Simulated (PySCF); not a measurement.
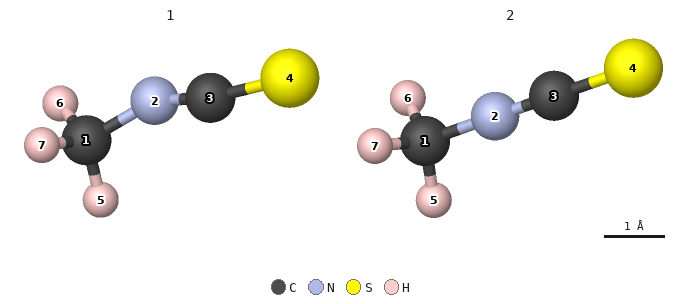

Two geometries of C₂H₃NS, drawn at one scale. One is the start of a relaxation, the other its converged end. The picture is a ball-and-stick view, seen at a tilt.

Method: PBE0-D3(BJ)/def2-SVP geometry optimisation, gas phase in PySCF. 

Question: Which geometry has the lower energy?

Answer: Structure 2 is the relaxed one. The start comes from GFN2-xTB. Its atoms were then displaced at random by about 0.01 Å. After 10 geometry steps the energy has fallen by 13.5 kJ/mol. The largest move after the best rigid fit is that of N2, 0.32 Å. Largest moves by element: N 0.32 Å, S 0.19 Å, H 0.16 Å, C 0.08 Å. Among the contacts that change: C1–H6 1.129 → 1.102 Å, C3–S4 1.610 → 1.587 Å, C1–H7 1.079 → 1.102 Å, C1–N2 1.385 → 1.399 Å. Among the angles between lasting bonds that change: C1–N2–C3 149.4° → 179.4°, N2–C3–S4 169.6° → 179.9°, N2–C1–H6 106.9° → 110.8°. Cost: 16 s on 1 thread of Arm Neoverse V1, on a shared host.
